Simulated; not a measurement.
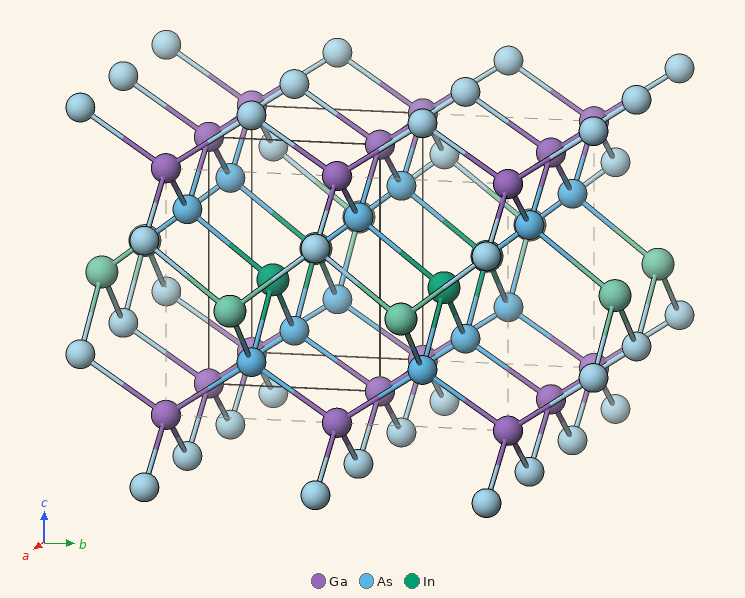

The image is a ball-and-stick drawing of a crystal, viewed slightly off an axis. The conventional unit cell (solid box) is repeated to 2×2×1 cells. Outside the box, the atoms bonded to those within are drawn, in fainter colours.

InGaAs₂, space group P-4m2 (No. 115), a = 4.16 Å, b = 4.16 Å, c = 5.91 Å, α = 90.00°, β = 90.00°, γ = 90.00°.

Computed with difference of finished runs, DFT, HSE06, plane waves, PAW. Settings: plane-wave cutoff 420 eV.

Metal or not?

A semiconductor at this level, with a gap of 0.66 eV.

It goes back to a structure type filled with these elements by a generator (whether the compound takes this form wasn't checked). Earlier steps of the study may have refined or changed the cell and positions. The program was used for an electronic-structure calculation on it.
